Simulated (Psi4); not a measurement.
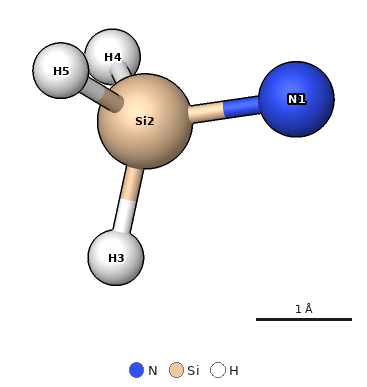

Figure 1. The structure as given in the input (ball-and-stick view, seen at a tilt; atoms are numbered from 1 in the order of the input). Bond lengths as drawn: H–Si 1.48 Å and N–Si 1.66 Å.

Run report: SiNH3, geometry relaxation

System: SiNH3, multiplicity 3.
Method: PBE/6-31G*, UKS, dispersion D3(BJ) (Psi4 1.11).

The geometry comes from this level: GFN2-xTB.

Input (run_ase.py):
```python
import numpy as np
from ase.calculators.psi4 import Psi4
from ase.io import read
from ase.optimize import BFGSLineSearch

atoms = read('h3nsi.xyz')
calc = Psi4(atoms=atoms, method='pbe-d3bj', basis='6-31G*', memory='1600MB', num_threads=1, charge=0, multiplicity=3, label='psi4-calc', reference='uks')
atoms.calc = calc

opt = BFGSLineSearch(atoms)
done = opt.run(fmax=0.01, steps=40)
print('converged:', done)
for s, p in zip(atoms.symbols, atoms.positions):
    print(f'{s:2s} {p[0]:12.6f} {p[1]:12.6f} {p[2]:12.6f}')
```

File h3nsi.xyz:
```
5
H3NSi
N     -1.536630     0.334330     0.479510
Si     0.010240    -0.002340    -0.003820
H      0.064950    -0.313200    -1.445390
H      0.555100    -1.162980     0.727210
H      0.906340     1.144190     0.242490
```

Hardware: 1 thread of Intel Xeon @ 2.50GHz (Skylake/Cascade Lake), 16 GiB of memory available, shared host.

Run as:
```bash
python run_ase.py
```

What the program printed:
```
gradient() will perform analytic gradient computation.

   => Loading Basis Set <=

    Name: 6-31G*
    Role: ORBITAL
    Keyword: BASIS

   => PBE-D3(BJ): Empirical Dispersion <=

        s6 =       1.000000
        s8 =       0.787500
        a1 =       0.428900
        a2 =       4.440700

         ---------------------------------------------------------
                                   SCF
                              UKS Reference
                        1 Threads,   1525 MiB Core
         ---------------------------------------------------------

  ==> Geometry <==

    Molecular point group: c1
    Full point group: C1

    Geometry (in Angstrom), charge = 0, multiplicity = 3:

       Center              X                  Y                   Z               Mass
    ------------   -----------------  -----------------  -----------------  -----------------
         N           -1.195580968514     0.260100890428     0.372622250156    14.003074004430
         SI           0.494136667430    -0.107501835717    -0.154019593474    27.976926534650
         H            0.507587318695    -0.418274865350    -1.624569622961     1.007825032230
         H            1.012866482002    -1.292991775201     0.610705773546     1.007825032230
         H            1.374278364454     1.081553112112     0.112058412897     1.007825032230

  Running in c1 symmetry.

  Rotational constants: A =      2.77989  B =      0.45587  C =      0.45586 [cm^-1]
  Rotational constants: A =  83339.09142  B =  13666.61140  C =  13666.34341 [MHz]
  Nuclear repulsion =   48.222051375247005

  Charge       = 0
  Multiplicity = 3
  Electrons    = 24
  Nalpha       = 13
  Nbeta        = 11

  ==> Algorithm <==

  SCF Algorithm Type is DF.
  DIIS enabled.
  MOM disabled.
  Fractional occupation disabled.
  Guess Type is SAD.
  Energy threshold   = 1.00e-08
  Density threshold  = 1.00e-08
  Integral threshold = 1.00e-12

  ==> Primary Basis <==

  Basis Set: 6-31G*
    Blend: 6-31G*
    Number of shells: 20
    Number of basis functions: 40
    Number of Cartesian functions: 40
    Spherical Harmonics?: false
    Max angular momentum: 2

  ==> DFT Potential <==

   => LibXC <=

    Version 7.1.2

   => Composite Functional: PBE-D3BJ2B <=

    PBE GGA Exchange-Correlation Functional

    Deriv               =              1
    GGA                 =           TRUE
    Meta                =          FALSE

    Exchange Hybrid     =          FALSE
    MP2 Hybrid          =          FALSE

   => Exchange Functionals <=

    1.0000     XC_GGA_X_PBE

   => Correlation Functionals <=

    1.0000     XC_GGA_C_PBE

   => LibXC Density Thresholds  <==

    XC_GGA_C_PBE:  1.00E-12
    XC_GGA_X_PBE:  1.00E-15

   => Molecular Quadrature <=

    Radial Scheme          =       TREUTLER
    Pruning Scheme         =           NONE
    Nuclear Scheme         =       TREUTLER

    Blocking Scheme        =         OCTREE
    BS radius alpha        =              1
    Pruning alpha          =              1
    Radial Points          =             75
    Spherical Points       =            302
    Total Points           =         109112
    Total Blocks           =            878
    Max Points             =            256
    Max Functions          =             40
    Weights Tolerance      =       1.00E-15

   => Loading Basis Set <=

    Name: (6-31G* AUX)
    Role: JKFIT
    Keyword: DF_BASIS_SCF

  ==> Integral Setup <==

  DFHelper Memory: AOs need 0.004 GiB; user supplied 1.000 GiB.
  SCF_SUBTYPE=INCORE selected. In-core MEM_DF algorithm will be used.
  Using in-core AOs.

  ==> MemDFJK: Density-Fitted J/K Matrices <==

    J tasked:                   Yes
    K tasked:                    No
    wK tasked:                   No
    Memory [MiB]:              1024
    Algorithm:                 Core
    Schwarz Cutoff:           1E-12
    Mask sparsity (%):       0.1250
    Fitting Condition:        1E-10

   => Auxiliary Basis Set <=

  Basis Set: (6-31G* AUX)
    Blend: CC-PVDZ-JKFIT
    Number of shells: 87
    Number of basis functions: 286
    Number of Cartesian functions: 286
    Spherical Harmonics?: false
    Max angular momentum: 3

  Cached 100.0% of DFT collocation blocks in 0.117 [GiB].

  Minimum eigenvalue in the overlap matrix is 9.5708693001E-03.
  Reciprocal condition number of the overlap matrix is 1.8477750723E-03.
    Using symmetric orthogonalization.

  ==> Pre-Iterations <==

  SCF Guess: Superposition of Atomic Densities via on-the-fly atomic UHF (no occupation information).

   -------------------------
    Irrep   Nso     Nmo
   -------------------------
     A         40      40
   -------------------------
    Total      40      40
   -------------------------

  ==> Iterations <==

                           Total Energy        Delta E     RMS |[F,P]|

   @DF-UKS iter SAD:  -345.11803634839094   -3.45118e+02   0.00000e+00
   @DF-UKS iter   1:  -345.59925019288016   -4.81214e-01   8.91612e-03 DIIS/ADIIS
   @DF-UKS iter   2:  -345.49408947713613    1.05161e-01   1.36628e-02 DIIS/ADIIS
   @DF-UKS iter   3:  -345.67334259224657   -1.79253e-01   2.28762e-03 DIIS/ADIIS
   @DF-UKS iter   4:  -345.67906376019130   -5.72117e-03   7.77621e-04 DIIS/ADIIS
   @DF-UKS iter   5:  -345.67969258239657   -6.28822e-04   1.44021e-04 DIIS/ADIIS
   @DF-UKS iter   6:  -345.67972353903468   -3.09566e-05   1.89070e-05 DIIS
   @DF-UKS iter   7:  -345.67972413424593   -5.95211e-07   5.10662e-06 DIIS
   @DF-UKS iter   8:  -345.67972416747858   -3.32327e-08   1.03187e-06 DIIS
   @DF-UKS iter   9:  -345.67972416893053   -1.45195e-09   1.76566e-07 DIIS
   @DF-UKS iter  10:  -345.67972416896168   -3.11502e-11   5.40956e-08 DIIS
   @DF-UKS iter  11:  -345.67972416896544   -3.75167e-12   2.75727e-09 DIIS
  Energy and wave function converged.

  ==> Post-Iterations <==

   Electrons on quadrature grid:
      Nalpha   =   13.0000019146 ; deviation = 1.915e-06
      Nbeta    =   10.9999988072 ; deviation = -1.193e-06
      Ntotal   =   24.0000007218 ; deviation = 7.218e-07

   @Spin Contamination Metric:   5.207845493E-03
   @S^2 Expected:                2.000000000E+00
   @S^2 Observed:                2.005207845E+00
   @S   Expected:                1.000000000E+00
   @S   Observed:                1.000000000E+00

    Orbital Energies [Eh]
    ---------------------

    Alpha Occupied:

       1A    -65.436894     2A    -14.065823     3A     -5.075012
       4A     -3.486037     5A     -3.485247     6A     -3.485246
       7A     -0.729165     8A     -0.477933     9A     -0.341652
      10A     -0.341635    11A     -0.286781    12A     -0.263831
      13A     -0.263817

    Alpha Virtual:

      14A     -0.014952    15A      0.045856    16A      0.045860
      17A      0.076397    18A      0.169755    19A      0.190192
      20A      0.190197    21A      0.272394    22A      0.498844
      23A      0.498862    24A      0.597861    25A      0.597896
      26A      0.634085    27A      0.718948    28A      0.718959
      29A      0.744942    30A      0.937279    31A      1.044088
      32A      1.044133    33A      1.056183    34A      1.592361
      35A      1.592378    36A      1.720705    37A      1.720708
      38A      2.184503    39A      2.849781    40A      3.397431

    Beta Occupied:

       1A    -65.437267     2A    -14.033184     3A     -5.075453
       4A     -3.486713     5A     -3.485727     6A     -3.485726
       7A     -0.643431     8A     -0.463658     9A     -0.327636
      10A     -0.327623    11A     -0.254004

    Beta Virtual:

      12A     -0.155880    13A     -0.155861    14A     -0.004706
      15A      0.060918    16A      0.060930    17A      0.084573
      18A      0.176355    19A      0.192090    20A      0.192095
      21A      0.283998    22A      0.515573    23A      0.515575
      24A      0.603440    25A      0.603474    26A      0.660720
      27A      0.758023    28A      0.792543    29A      0.792545
      30A      0.968325    31A      1.052187    32A      1.052232
      33A      1.097438    34A      1.735731    35A      1.735742
      36A      1.792123    37A      1.792125    38A      2.243409
      39A      2.853426    40A      3.487819

    Final Occupation by Irrep:
              A
    DOCC [    11 ]
    SOCC [     2 ]
    NA   [    13 ]
    NB   [    11 ]

  @DF-UKS Final Energy:  -345.67972416896544

   => Energetics <=

    Nuclear Repulsion Energy =             48.2220513752470055
    One-Electron Energy =                -572.7302187231928201
    Two-Electron Energy =                 207.4104798450145211
    DFT Exchange-Correlation Energy =     -28.5796713673519314
    Empirical Dispersion Energy =          -0.0023652986822199
    VV10 Nonlocal Energy =                  0.0000000000000000
    Total Energy =                       -345.6797241689654356

  UHF NO Occupations:
  HONO-2 :   11  A 1.9984302
  HONO-1 :   12  A 1.0000000
  HONO-0 :   13  A 1.0000000
  LUNO+0 :   14  A 0.0015698
  LUNO+1 :   15  A 0.0004392
  LUNO+2 :   16  A 0.0002815
  LUNO+3 :   17  A 0.0002815

Computation Completed

Properties will be evaluated at   0.000000,   0.000000,   0.000000 [a0]

Properties computed using the SCF density matrix

 Multipole Moments:

 ------------------------------------------------------------------------------------
     Multipole            Electronic (a.u.)      Nuclear  (a.u.)        Total (a.u.)
 ------------------------------------------------------------------------------------

 L = 1.  Multiply by 2.5417464519 to convert [e a0] to [Debye]
 Dipole X            :         -2.1187007            2.7279684            0.6092677
 Dipole Y            :          0.4608695           -0.5934364           -0.1325669
 Dipole Z            :          0.6597768           -0.8498552           -0.1900783
 Magnitude           :                                                    0.6518519

 ------------------------------------------------------------------------------------

	total time  =          4 seconds =       0.07 minutes

         ------------------------------------------------------------
                                   SCF GRAD
         ------------------------------------------------------------

  ==> Geometry <==

    Molecular point group: c1
    Full point group: C1

    Geometry (in Angstrom), charge = 0, multiplicity = 3:

       Center              X                  Y                   Z               Mass
    ------------   -----------------  -----------------  -----------------  -----------------
         N           -1.195580968514     0.260100890428     0.372622250156    14.003074004430
         SI           0.494136667430    -0.107501835717    -0.154019593474    27.976926534650
         H            0.507587318695    -0.418274865350    -1.624569622961     1.007825032230
         H            1.012866482002    -1.292991775201     0.610705773546     1.007825032230
         H            1.374278364454     1.081553112112     0.112058412897     1.007825032230

  Nuclear repulsion =   48.222051375247005

  ==> Basis Set <==

  Basis Set: 6-31G*
    Blend: 6-31G*
    Number of shells: 20
    Number of basis functions: 40
    Number of Cartesian functions: 40
    Spherical Harmonics?: false
    Max angular momentum: 2

  ==> DFJKGrad: Density-Fitted SCF Gradients <==

    Gradient:                    1
    J tasked:                  Yes
    K tasked:                   No
    wK tasked:                  No
    Integrals threads:           1
    Memory [MiB]:             1144
    Schwarz Cutoff:          1E-12
    Fitting Condition:       1E-10

   => Auxiliary Basis Set <=

  Basis Set: (6-31G* AUX)
    Blend: CC-PVDZ-JKFIT
    Number of shells: 87
    Number of basis functions: 286
    Number of Cartesian functions: 286
    Spherical Harmonics?: false
    Max angular momentum: 3

  ==> DFT Potential <==

   => LibXC <=

    Version 7.1.2

   => Composite Functional: PBE-D3BJ2B <=

    PBE GGA Exchange-Correlation Functional

    Deriv               =              1
    GGA                 =           TRUE
    Meta                =          FALSE

    Exchange Hybrid     =          FALSE
    MP2 Hybrid          =          FALSE

   => Exchange Functionals <=

    1.0000     XC_GGA_X_PBE

   => Correlation Functionals <=

    1.0000     XC_GGA_C_PBE

   => LibXC Density Thresholds  <==

    XC_GGA_C_PBE:  1.00E-12
    XC_GGA_X_PBE:  1.00E-15

   => Molecular Quadrature <=

    Radial Scheme          =       TREUTLER
    Pruning Scheme         =           NONE
    Nuclear Scheme         =       TREUTLER

    Blocking Scheme        =         OCTREE
    BS radius alpha        =              1
    Pruning alpha          =              1
    Radial Points          =             75
    Spherical Points       =            302
    Total Points           =         109112
    Total Blocks           =            878
    Max Points             =            256
    Max Functions          =             40
    Weights Tolerance      =       1.00E-15

  -Total Gradient:
     Atom            X                  Y                   Z
    ------   -----------------  -----------------  -----------------
       1        0.000038042023    -0.000007982657     0.000003096284
       2       -0.000039717310     0.000004532754     0.000001319428
       3        0.000019399012     0.000001462432    -0.000002677006
       4       -0.000001437370    -0.000005559760    -0.000000223447
       5        0.000004959373     0.000002741042    -0.000009571178

	total time  =          1 seconds =       0.02 minutes
```

Standard output:
```
Step[ FC]     Time          Energy          fmax
BFGSLineSearch:    0[  0] 19:14:44    -9406.134195       3.9339
BFGSLineSearch:    1[  2] 19:15:00    -9406.381497       0.7209
BFGSLineSearch:    2[  4] 19:15:17    -9406.424258       0.0190
BFGSLineSearch:    3[  5] 19:15:25    -9406.424384       0.0129
BFGSLineSearch:    4[  8] 19:15:51    -9406.424408       0.0148
BFGSLineSearch:    5[ 11] 19:16:16    -9406.424415       0.0021
converged: True
N     -1.634327     0.355542     0.509287
Si     0.055391    -0.012061    -0.017355
H      0.068842    -0.322834    -1.487905
H      0.574121    -1.197551     0.747370
H      0.935533     1.176994     0.248723
```

Trajectory as extended XYZ (Å, eV, eV/Å), 12 frames, from step=0 to step=11:
```
5
Properties=species:S:1:pos:R:3:forces:R:3 step=0 energy=-9406.13427
N    -1.5366    0.3343    0.4795   -3.6772   0.8001   1.1459
Si    0.0102   -0.0023   -0.0038    3.2076  -0.6976  -0.9957
H     0.0649   -0.3132   -1.4454   -0.0313  -0.1196  -0.5891
H     0.5551   -1.1630    0.7272    0.1762  -0.4739   0.3203
H     0.9063    1.1442    0.2425    0.3234   0.4909   0.1188
5
Properties=species:S:1:pos:R:3:forces:R:3 step=1 energy=-9406.03233
N    -1.7673    0.3845    0.5513    1.9996  -0.4354  -0.6264
Si    0.1296   -0.0283   -0.0409   -3.2494   0.7079   1.0156
H     0.0196   -0.3098   -1.4618    0.1655  -0.2044  -0.8514
H     0.5203   -1.1776    0.7570    0.4433  -0.6820   0.3670
H     0.8790    1.1787    0.2620    0.6401   0.6142   0.0953
5
Properties=species:S:1:pos:R:3:forces:R:3 step=2 energy=-9406.38157
N    -1.6278    0.3542    0.5079   -0.1553   0.0336   0.0458
Si    0.0574   -0.0126   -0.0185   -0.6428   0.1406   0.2056
H     0.0470   -0.3118   -1.4519    0.0504  -0.1556  -0.7021
H     0.5414   -1.1687    0.7390    0.2890  -0.5634   0.3415
H     0.8956    1.1578    0.2502    0.4574   0.5451   0.1095
5
Properties=species:S:1:pos:R:3:forces:R:3 step=3 energy=-9406.36347
N    -1.6380    0.3563    0.5105    0.1490  -0.0325  -0.0479
Si    0.0557   -0.0122   -0.0177    0.6687  -0.1461  -0.2179
H     0.0871   -0.3359   -1.5372   -0.0476   0.1648   0.7527
H     0.6066   -1.2359    0.7640   -0.2954   0.5965  -0.3673
H     0.9786    1.2078    0.2507   -0.4759  -0.5822  -0.1193
5
Properties=species:S:1:pos:R:3:forces:R:3 step=4 energy=-9406.42433
N    -1.6323    0.3551    0.5090   -0.0182   0.0038   0.0036
Si    0.0567   -0.0124   -0.0181   -0.0179   0.0040   0.0030
H     0.0647   -0.3224   -1.4895    0.0140   0.0003   0.0124
H     0.5701   -1.1983    0.7500    0.0121   0.0055  -0.0114
H     0.9322    1.1799    0.2504    0.0089  -0.0133  -0.0071
5
Properties=species:S:1:pos:R:3:forces:R:3 step=5 energy=-9406.42446
N    -1.6326    0.3552    0.5091   -0.0120   0.0025   0.0018
Si    0.0565   -0.0124   -0.0181    0.0001   0.0009   0.0128
H     0.0677   -0.3228   -1.4886    0.0054  -0.0012  -0.0012
H     0.5730   -1.1982    0.7486    0.0036   0.0070  -0.0088
H     0.9347    1.1782    0.2494    0.0017  -0.0089  -0.0043
5
Properties=species:S:1:pos:R:3:forces:R:3 step=6 energy=-9406.42440
N    -1.6335    0.3553    0.5079    0.0003   0.0001   0.0011
Si    0.0567   -0.0123   -0.0172   -0.0098  -0.0016  -0.0596
H     0.0709   -0.3235   -1.4900   -0.0044   0.0076   0.0355
H     0.5759   -1.1973    0.7450    0.0064  -0.0187   0.0162
H     0.9372    1.1758    0.2468    0.0063   0.0129   0.0070
5
Properties=species:S:1:pos:R:3:forces:R:3 step=7 energy=-9406.42447
N    -1.6329    0.3552    0.5087   -0.0081   0.0018   0.0016
Si    0.0566   -0.0124   -0.0178   -0.0030   0.0001  -0.0100
H     0.0687   -0.3230   -1.4890    0.0023   0.0015   0.0103
H     0.5739   -1.1979    0.7475    0.0045  -0.0010  -0.0007
H     0.9355    1.1775    0.2486    0.0031  -0.0021  -0.0007
5
Properties=species:S:1:pos:R:3:forces:R:3 step=8 energy=-9406.42448
N    -1.6329    0.3552    0.5087   -0.0074   0.0016   0.0015
Si    0.0566   -0.0124   -0.0178   -0.0036  -0.0001  -0.0144
H     0.0689   -0.3230   -1.4891    0.0017   0.0019   0.0127
H     0.5740   -1.1979    0.7473    0.0046  -0.0025   0.0006
H     0.9356    1.1773    0.2484    0.0035  -0.0007  -0.0001
5
Properties=species:S:1:pos:R:3:forces:R:3 step=9 energy=-9406.42448
N    -1.6332    0.3553    0.5088    0.0001   0.0000  -0.0008
Si    0.0566   -0.0124   -0.0179    0.0042  -0.0003   0.0053
H     0.0704   -0.3232   -1.4881   -0.0021  -0.0006  -0.0045
H     0.5757   -1.1978    0.7467   -0.0015   0.0011  -0.0004
H     0.9371    1.1765    0.2482   -0.0017   0.0002   0.0007
5
Properties=species:S:1:pos:R:3:forces:R:3 step=10 energy=-9406.42448
N    -1.6330    0.3552    0.5087   -0.0050   0.0010   0.0008
Si    0.0566   -0.0124   -0.0178   -0.0011  -0.0002  -0.0080
H     0.0694   -0.3231   -1.4888    0.0003   0.0013   0.0069
H     0.5746   -1.1979    0.7471    0.0027  -0.0012   0.0004
H     0.9361    1.1770    0.2484    0.0018  -0.0007   0.0002
5
Properties=species:S:1:pos:R:3:forces:R:3 step=11 energy=-9406.42449
N    -1.6332    0.3552    0.5088   -0.0020   0.0004  -0.0002
Si    0.0566   -0.0124   -0.0178    0.0020  -0.0002  -0.0001
H     0.0700   -0.3231   -1.4884   -0.0010  -0.0001   0.0001
H     0.5753   -1.1979    0.7469    0.0001   0.0003   0.0000
H     0.9367    1.1767    0.2482   -0.0003  -0.0001   0.0005
```

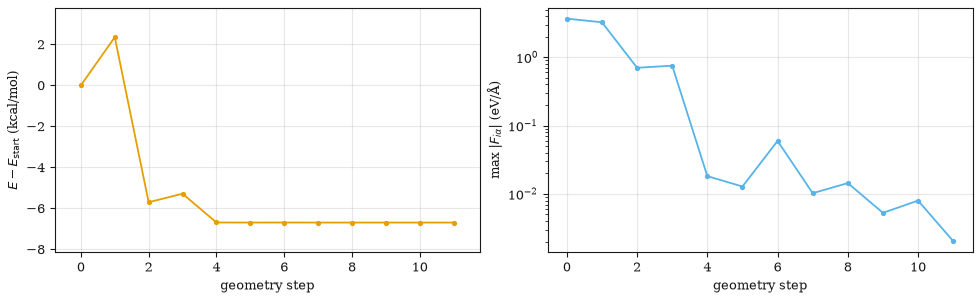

Figure 2. Progress of the relaxation, step by step (steps are counted from 0).

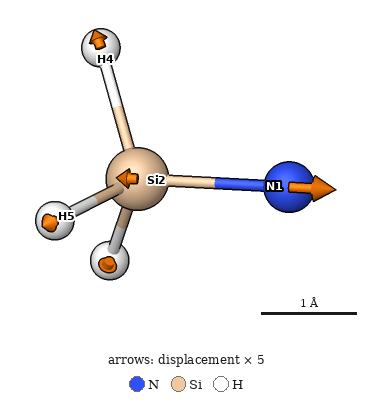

Figure 3. The starting structure with the displacements as orange arrows, magnified 5 times (ball-and-stick view, seen at a tilt). The two geometries are laid on each other by the best rigid fit. N1 moves most after the best rigid fit: 0.10 Å. By element the largest moves are N 0.10 Å, Si 0.05 Å, H 0.04 Å. Distances before and after: N1–Si2 1.655 → 1.808 Å, Si2–H3 1.476 → 1.503 Å. The energy falls by 6.69 kcal/mol in 11 geometry steps. Largest force component: 3.7 eV/Å at the start, 0.002 eV/Å at the end. (Atoms are counted from 1 in the order of the input.)

Summary:

```csv
quantity,value
outcome,converged
total energy,−345.679724 hartree
dispersion energy,−0.002365 hartree
basis functions,40
⟨S²⟩,2.005
dipole moment,1.66 D
wall time,1.7 min
peak memory,0.64 GiB
```
